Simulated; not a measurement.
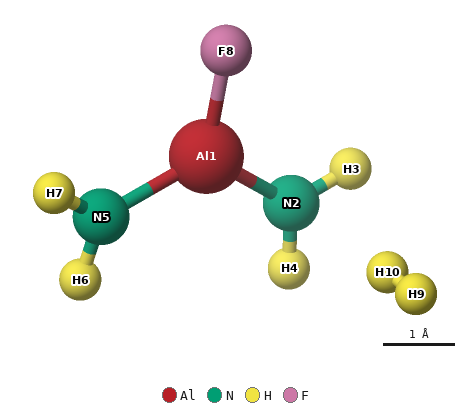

Figure 1. The input geometry (ball-and-stick view, seen at a tilt; atoms are numbered from 1 in the order of the input). Sticks mark near contacts. Bond lengths as drawn: Al–F 1.67 Å, Al–N 1.78 Å, H–H 0.76 Å and H–N 1.02 Å.

# Run report: AlN$_{2}$H$_{6}$F, nudged elastic band

System: AlN$_{2}$H$_{6}$F.
Method: RKS PBE-D4/6-31G*.

One setting was made poor on purpose. It belongs to a series of runs on one base structure; here: band between the two ends. Figures and captions count atoms from 1; the log counts them from 0 in places.

## Input
```yaml
crystal:
  periodic: [false, false, false]
  atoms:
    - { symbol: Al, position_ang: [0.17492, 0.378356, 0.087131] }
    - { symbol: "N", position_ang: [0.136289, 0.098348, 1.84842] }
    - { symbol: H, position_ang: [-0.71906, 0.044614, 2.398321] }
    - { symbol: H, position_ang: [0.951342, -0.069822, 2.434997] }
    - { symbol: "N", position_ang: [1.691665, 0.530484, -0.833432] }
    - { symbol: H, position_ang: [2.627924, 0.509739, -0.434761] }
    - { symbol: H, position_ang: [1.733935, 0.629562, -1.845816] }
    - { symbol: F, position_ang: [-1.277753, 0.522511, -0.726839] }
    - { symbol: H, position_ang: [-0.110122, -3.232914, 1.381904] }
    - { symbol: H, position_ang: [-0.068239, -2.483178, 1.461476] }
basis:
  gaussian: { orbitals: "6-31G*" }
hamiltonian:
  xc: pbe
  dispersion: d4
neb:
  order_check: false
  images: 7
  f_tol: 0.2
  max_iterations: 60
  final_atoms:
    - { symbol: Al, position_ang: [0.14541042, -0.70439796, -0.10347746] }
    - { symbol: "N", position_ang: [0.06737427, -0.35822729, 1.93589039] }
    - { symbol: H, position_ang: [-0.73108238, 0.22885426, 2.20740624] }
    - { symbol: H, position_ang: [0.93944472, 0.15069279, 2.13689635] }
    - { symbol: "N", position_ang: [1.69785458, 0.204945, -0.44599468] }
    - { symbol: H, position_ang: [2.42112688, -0.29094581, -0.97245766] }
    - { symbol: H, position_ang: [1.6589715, 1.1607362, -0.80965873] }
    - { symbol: F, position_ang: [-1.31570457, 0.06259259, -0.49327721] }
    - { symbol: H, position_ang: [0.20904178, -2.31277688, -0.18738887] }
    - { symbol: H, position_ang: [0.0484638, -1.21377289, 2.50346263] }
  initial_path:
    images:
      - { positions_ang: [[0.17492, 0.378356, 0.087131], [0.136289, 0.098348, 1.84842], [-0.71906, 0.044614, 2.398321], [0.951342, -0.069822, 2.434997], [1.691665, 0.530484, -0.833432], [2.627924, 0.509739, -0.434761], [1.733935, 0.629562, -1.845816], [-1.277753, 0.522511, -0.726839], [-0.110122, -3.232914, 1.381904], [-0.068239, -2.483178, 1.461476]] }
      - { positions_ang: [[0.13451619, 0.29457505, 0.06861917], [0.09189553, 0.0409099, 1.95523941], [-0.77182861, -0.07731815, 2.4892217], [0.91902488, -0.02767713, 2.53775339], [1.69340015, 0.42734344, -0.8509801], [2.51426547, 0.18789125, -0.62955009], [1.83905098, 0.7358541, -1.65921938], [-1.31567653, 0.41875966, -0.76125996], [0.01599504, -2.85413325, 1.15512038], [0.02025791, -2.21850487, 1.46645649]] }
      - { positions_ang: [[0.09411237, 0.2107941, 0.05010734], [0.04750207, -0.01652819, 2.06205883], [-0.82459723, -0.19925031, 2.58012239], [0.88670776, 0.01446774, 2.64050978], [1.69513531, 0.32420288, -0.86852821], [2.40060693, -0.1339565, -0.82433917], [1.94416696, 0.8421462, -1.47262276], [-1.35360007, 0.31500832, -0.79568092], [0.14211208, -2.47535251, 0.92833675], [0.10875482, -1.95383173, 1.47143697]] }
      - { positions_ang: [[0.05370856, 0.12701315, 0.03159551], [0.0031086, -0.07396629, 2.16887824], [-0.87736584, -0.32118246, 2.67102309], [0.85439065, 0.0566126, 2.74326617], [1.69687046, 0.22106232, -0.88607631], [2.2869484, -0.45580425, -1.01912826], [2.04928294, 0.94843831, -1.28602614], [-1.3915236, 0.21125698, -0.83010188], [0.26822911, -2.09657176, 0.70155313], [0.19725172, -1.6891586, 1.47641746]] }
      - { positions_ang: [[0.01330474, 0.04323221, 0.01308368], [-0.04128487, -0.13140439, 2.27569766], [-0.93013445, -0.44311461, 2.76192379], [0.82207353, 0.09875747, 2.84602255], [1.69860562, 0.11792176, -0.90362442], [2.17328987, -0.777652, -1.21391735], [2.15439891, 1.05473041, -1.09942951], [-1.42944713, 0.10750564, -0.86452284], [0.39434615, -1.71779101, 0.4747695], [0.28574863, -1.42448547, 1.48139794]] }
      - { positions_ang: [[0.04633116, -0.14367534, -0.01605661], [-0.01412008, -0.18811011, 2.19074584], [-0.88037143, -0.27512239, 2.6232944], [0.85141633, 0.1117413, 2.668741], [1.69841786, 0.13967757, -0.78921698], [2.23524912, -0.65597545, -1.15355243], [2.03054206, 1.08123186, -1.02698682], [-1.40101149, 0.09627737, -0.77171143], [0.34802006, -1.86653748, 0.30922991], [0.22642742, -1.37180732, 1.73691411]] }
      - { positions_ang: [[0.07935758, -0.33058288, -0.04519689], [0.0130447, -0.24481584, 2.10579403], [-0.83060842, -0.10713018, 2.48466501], [0.88075912, 0.12472513, 2.49145945], [1.6982301, 0.16143338, -0.67480955], [2.29720837, -0.53429891, -1.0931875], [1.90668521, 1.10773331, -0.95454412], [-1.37257585, 0.08504911, -0.67890002], [0.30169397, -2.01528395, 0.14369032], [0.16710622, -1.31912918, 1.99243028]] }
      - { positions_ang: [[0.112384, -0.51749042, -0.07433717], [0.04020948, -0.30152157, 2.02084221], [-0.7808454, 0.06086204, 2.34603562], [0.91010192, 0.13770896, 2.3141779], [1.69804234, 0.18318919, -0.56040211], [2.35916762, -0.41262236, -1.03282258], [1.78282835, 1.13423475, -0.88210143], [-1.34414021, 0.07382085, -0.58608862], [0.25536788, -2.16403041, -0.02184928], [0.10778501, -1.26645103, 2.24794645]] }
      - { positions_ang: [[0.14541042, -0.70439796, -0.10347746], [0.06737427, -0.35822729, 1.93589039], [-0.73108238, 0.22885426, 2.20740624], [0.93944472, 0.15069279, 2.13689635], [1.69785458, 0.204945, -0.44599468], [2.42112688, -0.29094581, -0.97245766], [1.6589715, 1.1607362, -0.80965873], [-1.31570457, 0.06259259, -0.49327721], [0.20904178, -2.31277688, -0.18738887], [0.0484638, -1.21377289, 2.50346263]] }
```

Run on 1 thread of Arm Neoverse V1, 24 GiB of memory available, shared host.

Run as:
```bash
dft run input.yaml --threads 1 --pin off --max-ram 2048MiB --backend cpu --events-out ev --progress --plain --runs-dir out
```

## Log
```
Engine: dft, aarch64-unknown-linux-gnu
Functional definition: PBE
  parameter kappa = 0.804
  parameter beta = 0.06672455060314922
  exchange = pbe_x(kappa = kappa, mu = beta*pi^2/3)
  correlation = pbe_c(beta = beta)
968 factors; their error is unknown
mean field evaluation 1: about -12366.2224 eV, gradient 9.5e1 eV
mean field evaluation 2: about -12310.4776 eV, gradient 1.7e2 eV
mean field evaluation 4: about -12383.1165 eV, gradient 2.0e1 eV
mean field evaluation 8: about -12383.7588 eV, gradient 1.2e-1 eV
mean field evaluation 16: about -12383.7258 eV, gradient 5.7e-5 eV
mean field -12383.72576138 eV, -455.0935277397 hartree, gradient 5.7e-5 eV, S^2 0.000000; 0 other end points of the search recorded, 0 dependent functions left out
the calculation of the forces begins
reference -12383.72580732 eV, -455.0935294282 hartree; 21, 21 occupied and 55, 55 virtual orbitals, 968 factors
968 factors; their error is unknown
mean field evaluation 32: about -12384.3894 eV, gradient 5.4e-4 eV
mean field -12384.38943404 eV, -455.1179172602 hartree, gradient 1.4e-5 eV, S^2 0.000000; 0 other end points of the search recorded, 0 dependent functions left out
[... from here on the field's lines of each further geometry are left out, up to the last ...]
NEB iter   1: max|band force component| = 1.551e1 eV/Å  barrier→ = 3.2473 eV  barrier← = 3.9198 eV  Δτ_max = 0.2000 Å  (235 SCF iters)
NEB iter   2: max|band force component| = 2.307e0 eV/Å  barrier→ = 1.0101 eV  barrier← = 1.6826 eV  Δτ_max = 0.2000 Å  (222 SCF iters)
NEB iter   3: max|band force component| = 4.339e0 eV/Å  barrier→ = 0.9480 eV  barrier← = 1.6206 eV  Δτ_max = 0.1000 Å  (207 SCF iters)
NEB iter   4: max|band force component| = 8.182e-1 eV/Å  barrier→ = 0.5797 eV  barrier← = 1.2522 eV  Δτ_max = 0.1991 Å  (192 SCF iters)
NEB iter   5: max|band force component| = 6.225e-1 eV/Å  barrier→ = 0.5812 eV  barrier← = 1.2537 eV  Δτ_max = 0.1063 Å  (195 SCF iters)
NEB iter   6: max|band force component| = 5.312e-1 eV/Å  barrier→ = 0.5658 eV  barrier← = 1.2383 eV  Δτ_max = 0.1003 Å  (192 SCF iters)
NEB iter   7: max|band force component| = 1.097e0 eV/Å  barrier→ = 0.5114 eV  barrier← = 1.1839 eV  CI = image 5  Δτ_max = 0.1981 Å  (191 SCF iters)
NEB iter   8: max|band force component| = 7.114e-1 eV/Å  barrier→ = 0.7292 eV  barrier← = 1.4017 eV  CI = image 5  Δτ_max = 0.1986 Å  (190 SCF iters)
NEB iter   9: max|band force component| = 3.963e-1 eV/Å  barrier→ = 0.7018 eV  barrier← = 1.3743 eV  CI = image 5  Δτ_max = 0.1289 Å  (185 SCF iters)
NEB iter  10: max|band force component| = 4.616e-1 eV/Å  barrier→ = 0.6915 eV  barrier← = 1.3641 eV  CI = image 5  Δτ_max = 0.0647 Å  (190 SCF iters)
NEB iter  11: max|band force component| = 3.823e-1 eV/Å  barrier→ = 0.6896 eV  barrier← = 1.3621 eV  CI = image 5  Δτ_max = 0.0531 Å  (188 SCF iters)
the calculation of the forces begins
reference -12384.32916105 eV, -455.1157022687 hartree; 21, 21 occupied and 55, 55 virtual orbitals, 968 factors
968 factors; their error is unknown
mean field evaluation 832: about -12383.0266 eV, gradient 4.4e-4 eV
mean field -12383.02657444 eV, -455.0678330940 hartree, gradient 9.7e-6 eV, S^2 0.000000; 1 other end points of the search recorded, 0 dependent functions left out
the calculation of the forces begins
reference -12383.02662193 eV, -455.0678348391 hartree; 21, 21 occupied and 55, 55 virtual orbitals, 968 factors
NEB iter  12: max|band force component| = 5.715e-2 eV/Å  barrier→ = 0.6884 eV  barrier← = 1.3610 eV  CI = image 5  Δτ_max = 0.0000 Å  (379 SCF iters)
```

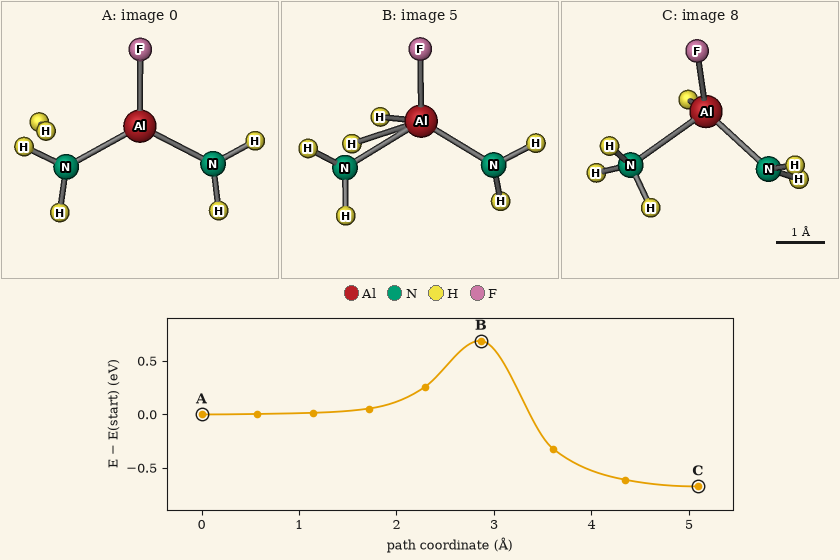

Figure 2. Images of the last band (counted from 0; ball-and-stick, seen at a tilt) above the energy along the path; the line is a cubic interpolation that uses the forces. The highest image is number 5, 0.688 eV above the start and 1.361 eV above the end (the climbing image); the end lies 0.673 eV below the start. The path is 5.09 Å long. The band converged in 12 iterations.

```
Total energy: -12383.18045968 eV, -455.0734882719 hartree
Atom 0 at     0.137633    -0.183447     0.111913 Å, force    -0.007113    -0.027068    -0.013374 eV/Å
Atom 1 at     0.087925    -0.309800     2.015306 Å, force     0.029130    -0.001563     0.002261 eV/Å
Atom 2 at    -0.774133    -0.100395     2.529591 Å, force     0.005040    -0.006248    -0.011268 eV/Å
Atom 3 at     0.899175    -0.049836     2.586425 Å, force    -0.013032    -0.007258    -0.003089 eV/Å
Atom 4 at     1.684792     0.326772    -0.642381 Å, force     0.050473    -0.020168    -0.016991 eV/Å
Atom 5 at     2.566270    -0.159370    -0.471148 Å, force    -0.020910     0.025050     0.009530 eV/Å
Atom 6 at     1.697655     0.704139    -1.591228 Å, force    -0.021549    -0.005476     0.021151 eV/Å
Atom 7 at    -1.318314     0.280493    -0.572043 Å, force    -0.011175     0.008725     0.003834 eV/Å
Atom 8 at     0.072602    -2.014642     0.444022 Å, force     0.008874    -0.003505    -0.031495 eV/Å
Atom 9 at     0.087295    -1.566215     1.360943 Å, force    -0.019737     0.037512     0.039442 eV/Å
Dipole moment:     0.383590    -0.056428     0.440485 e Å
this run last wrote the band of iteration 12 to [file]
```

## The last band as extended XYZ (Å, eV, eV/Å)
```
10
Properties=species:S:1:pos:R:3:forces:R:3 image=0 energy=-12383.86884
Al    0.1749    0.3784    0.0871   -0.0069   0.0101  -0.0011
N     0.1363    0.0983    1.8484    0.0005  -0.0067   0.0015
H    -0.7191    0.0446    2.3983    0.0030   0.0008  -0.0018
H     0.9513   -0.0698    2.4350   -0.0032   0.0003  -0.0009
N     1.6917    0.5305   -0.8334   -0.0012  -0.0023  -0.0070
H     2.6279    0.5097   -0.4348    0.0006  -0.0007   0.0003
H     1.7339    0.6296   -1.8458    0.0019   0.0009   0.0051
F    -1.2778    0.5225   -0.7268    0.0048  -0.0050   0.0030
H    -0.1101   -3.2329    1.3819   -0.0028   0.0048  -0.0002
H    -0.0682   -2.4832    1.4615    0.0033  -0.0021   0.0010
10
Properties=species:S:1:pos:R:3:forces:R:3 image=1 energy=-12383.86417
Al    0.1369    0.3777    0.1493   -0.0048  -0.0556  -0.0290
N     0.0934    0.1529    1.9172   -0.0113   0.0122   0.0087
H    -0.7624    0.1585    2.4687    0.0092  -0.0052   0.0129
H     0.9077    0.0194    2.5131   -0.0025  -0.0005   0.0099
N     1.6542    0.4300   -0.7798    0.0292   0.0091  -0.0227
H     2.5889    0.3338   -0.3902    0.0187   0.0070   0.0484
H     1.7008    0.4780   -1.7949   -0.0336   0.0114  -0.0381
F    -1.3144    0.5221   -0.6669   -0.0006   0.0255  -0.0007
H     0.0866   -3.1299    1.0571   -0.0074   0.0062   0.0107
H     0.0490   -2.4149    1.2979    0.0031  -0.0101   0.0000
10
Properties=species:S:1:pos:R:3:forces:R:3 image=2 energy=-12383.85333
Al    0.1262    0.2992    0.2198   -0.0113  -0.0033  -0.0091
N     0.0885    0.1620    1.9981    0.0154   0.0040   0.0160
H    -0.7668    0.1475    2.5503   -0.0015   0.0006  -0.0057
H     0.9067    0.1712    2.6040   -0.0027  -0.0055  -0.0024
N     1.6415    0.3749   -0.7131    0.0175  -0.0003  -0.0211
H     2.5750    0.2455   -0.3279   -0.0070   0.0198   0.0047
H     1.6792    0.4299   -1.7292   -0.0055   0.0000   0.0114
F    -1.3294    0.3756   -0.5989    0.0033   0.0125  -0.0062
H     0.1255   -2.9335    0.6479   -0.0072  -0.0120   0.0178
H     0.0945   -2.3446    1.1203   -0.0010  -0.0157  -0.0055
10
Properties=species:S:1:pos:R:3:forces:R:3 image=3 energy=-12383.81357
Al    0.1361    0.1946    0.2676    0.0060   0.0416   0.0089
N     0.0939    0.0590    2.0497    0.0100   0.0480   0.0017
H    -0.7692    0.0053    2.5876    0.0055   0.0112   0.0090
H     0.8921    0.2061    2.6642    0.0000   0.0233   0.0100
N     1.6506    0.3249   -0.6626    0.0231  -0.0114  -0.0262
H     2.5780    0.0669   -0.3310   -0.0137   0.0438   0.0390
H     1.6766    0.5223   -1.6613   -0.0158  -0.0199  -0.0027
F    -1.3157    0.2578   -0.5601    0.0002   0.0230   0.0073
H     0.0971   -2.5614    0.3904   -0.0095  -0.0842  -0.0092
H     0.1015   -2.1478    1.0269   -0.0058  -0.0753  -0.0379
10
Properties=species:S:1:pos:R:3:forces:R:3 image=4 energy=-12383.61089
Al    0.1450    0.0463    0.2448    0.0243   0.2840   0.1397
N     0.0910   -0.1273    2.0421    0.0279   0.2314   0.0890
H    -0.7775   -0.0710    2.5727    0.0010   0.0518   0.0388
H     0.8925    0.0438    2.6469   -0.0010   0.1211   0.0531
N     1.6713    0.2988   -0.6470    0.0086  -0.0760  -0.0268
H     2.5754   -0.1120   -0.4208   -0.0037   0.0409   0.0693
H     1.6919    0.6723   -1.5949   -0.0391  -0.0485  -0.0176
F    -1.3031    0.2617   -0.5647    0.0049  -0.0312   0.0145
H     0.0721   -2.2164    0.3950   -0.0117  -0.2380  -0.0494
H     0.0823   -1.8686    1.0972   -0.0112  -0.3355  -0.3105
10
Properties=species:S:1:pos:R:3:forces:R:3 image=5 energy=-12383.18041
Al    0.1376   -0.1834    0.1119   -0.0071  -0.0271  -0.0134
N     0.0879   -0.3098    2.0153    0.0291  -0.0016   0.0023
H    -0.7741   -0.1004    2.5296    0.0050  -0.0062  -0.0113
H     0.8992   -0.0498    2.5864   -0.0130  -0.0073  -0.0031
N     1.6848    0.3268   -0.6424    0.0505  -0.0202  -0.0170
H     2.5663   -0.1594   -0.4711   -0.0209   0.0250   0.0095
H     1.6977    0.7041   -1.5912   -0.0215  -0.0055   0.0212
F    -1.3183    0.2805   -0.5720   -0.0112   0.0087   0.0038
H     0.0726   -2.0146    0.4440    0.0089  -0.0035  -0.0315
H     0.0873   -1.5662    1.3609   -0.0197   0.0375   0.0394
10
Properties=species:S:1:pos:R:3:forces:R:3 image=6 energy=-12384.19046
Al    0.1349   -0.4210   -0.0611    0.0104  -0.2526  -0.1994
N     0.0877   -0.3668    1.9966   -0.0043  -0.0831  -0.0078
H    -0.7749   -0.0704    2.4702    0.0049   0.0174  -0.0738
H     0.8989   -0.0181    2.5220    0.0023  -0.0094  -0.0698
N     1.6793    0.3560   -0.6224    0.0152   0.0292   0.0164
H     2.5500   -0.1722   -0.5227   -0.0182  -0.0226  -0.0438
H     1.6913    0.7869   -1.5500    0.0017   0.1042   0.0728
F    -1.3119    0.2902   -0.5519    0.0041   0.0598   0.0282
H     0.0798   -2.0536    0.1543   -0.0192  -0.0166  -0.3357
H     0.1060   -1.4033    1.9363    0.0030   0.1736   0.6128
10
Properties=species:S:1:pos:R:3:forces:R:3 image=7 energy=-12384.47947
Al    0.1411   -0.5806   -0.0965    0.0077  -0.0328  -0.0118
N     0.0824   -0.3909    1.9681   -0.0043  -0.0078   0.0138
H    -0.7739    0.0547    2.3208    0.0045   0.0300  -0.0456
H     0.8933    0.1325    2.3215   -0.0014   0.0271  -0.0546
N     1.6827    0.2915   -0.5425    0.0169  -0.0124   0.0037
H     2.5246   -0.2685   -0.6976   -0.0158  -0.0286  -0.0397
H     1.6560    1.0046   -1.2753   -0.0122   0.0527   0.0861
F    -1.2919    0.2298   -0.4863    0.0039  -0.0064   0.0155
H     0.1071   -2.1982   -0.0814   -0.0019  -0.0320  -0.0699
H     0.1195   -1.3471    2.3405    0.0025   0.0102   0.1024
10
Properties=species:S:1:pos:R:3:forces:R:3 image=8 energy=-12384.54137
Al    0.1454   -0.7044   -0.1035   -0.0122   0.0197  -0.0030
N     0.0674   -0.3582    1.9359    0.0052   0.0115   0.0288
H    -0.7311    0.2289    2.2074    0.0082  -0.0091  -0.0040
H     0.9394    0.1507    2.1369   -0.0219  -0.0174  -0.0105
N     1.6979    0.2049   -0.4460   -0.0029  -0.0010  -0.0059
H     2.4211   -0.2909   -0.9725    0.0035   0.0028  -0.0034
H     1.6590    1.1607   -0.8097    0.0038  -0.0055   0.0019
F    -1.3157    0.0626   -0.4933    0.0151  -0.0143   0.0009
H     0.2090   -2.3128   -0.1874   -0.0022   0.0043   0.0035
H     0.0485   -1.2138    2.5035    0.0033   0.0088  -0.0083
```

## Summary

```json
{"quantity": "outcome", "value": "converged"}
{"quantity": "highest image above the start", "value": "0.688 eV"}
{"quantity": "highest image above the end", "value": "1.361 eV"}
{"quantity": "wall time", "value": "3.5 min"}
{"quantity": "peak memory", "value": "0.12 GiB"}
```

## Remarks

A deliberately poor setting: loose force. Whether the highest image is a saddle point, and of what order, was not checked.
